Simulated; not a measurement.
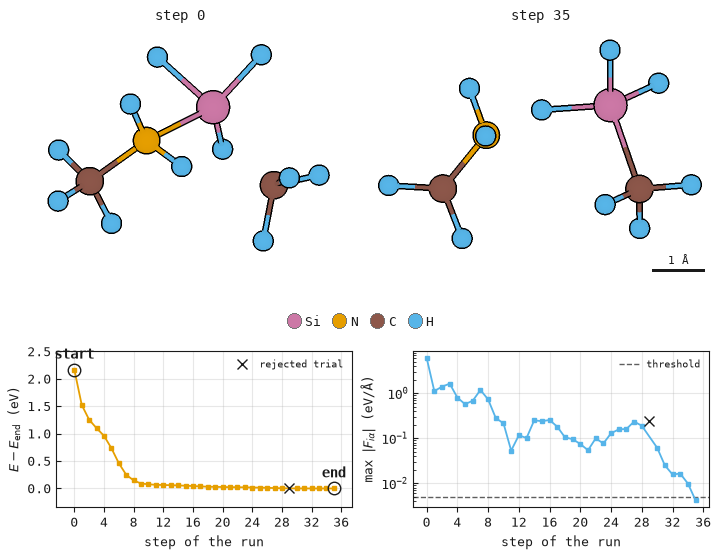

First and last geometry of a relaxation of C2H11NSi (started from a transition state, displaced along its imaginary mode), with the history of the run. The picture is a ball-and-stick view, seen at a tilt.

Method: RKS PBE0-D4/def2-TZVP.

Input file:
```yaml
crystal:
  periodic: [false, false, false]
  atoms:
    - {symbol: Si, position_ang: [-0.908205, 0.003637, 0.913073]}
    - {symbol: N, position_ang: [-0.010825, -0.745971, -0.617832]}
    - {symbol: C, position_ang: [-0.267018, -0.108719, -1.915585]}
    - {symbol: H, position_ang: [-1.223380, 1.449924, 0.834477]}
    - {symbol: H, position_ang: [-2.278078, -0.530500, 0.345940]}
    - {symbol: H, position_ang: [-0.881361, -0.801562, 2.152933]}
    - {symbol: H, position_ang: [0.753377, -0.454833, -0.212661]}
    - {symbol: C, position_ang: [1.212137, 0.567225, 1.323122]}
    - {symbol: H, position_ang: [-0.080507, -1.760973, -0.663061]}
    - {symbol: H, position_ang: [-1.319910, -0.209742, -2.186703]}
    - {symbol: H, position_ang: [-0.031966, 0.949290, -1.820011]}
    - {symbol: H, position_ang: [0.355148, -0.553015, -2.689834]}
    - {symbol: H, position_ang: [1.985719, -0.186662, 1.587948]}
    - {symbol: H, position_ang: [0.938957, 1.066785, 2.246540]}
    - {symbol: H, position_ang: [1.756112, 1.315116, 0.701755]}
basis:
  gaussian: {orbitals: def2-TZVP}
hamiltonian: {xc: pbe0, dispersion: d4}
relax: {f_tol: 0.005, max_steps: 200}
```

Launched with:
```bash
dft run in.yaml --threads 8 --pin off --events-out ev --progress --plain --max-ram 19148MiB
```

Question: What do the curves and the structures tell?

Answer: It converged. The atom that moves furthest after the best rigid fit is H4 (1.97 Å). By element the largest moves are H 1.97 Å, Si 0.79 Å, C 0.72 Å, N 0.66 Å. Near-neighbour distances that change, for instance: Si1–H7 2.059 → 3.978 Å, Si1–N2 1.926 → 3.246 Å, Si1–C8 2.232 → 1.868 Å, N2–H7 0.913 → 1.012 Å. Bonds break, among them: Si1–N2 (1.93 → 3.25 Å). Bond angles that change, for instance: H4–Si1–H6 125.4° → 107.0°, H5–Si1–H6 97.6° → 109.2°, H4–Si1–H5 97.3° → 106.5°. The energy falls by 2.167 eV in 34 accepted moves (35 points after the start). The largest force component goes from 6.1 to 0.0042 eV/Å. The line search rejected the trial step at point 29 of the run, counted from 0. The run took 45 s on 8 threads of Arm Neoverse V2, on a shared host.
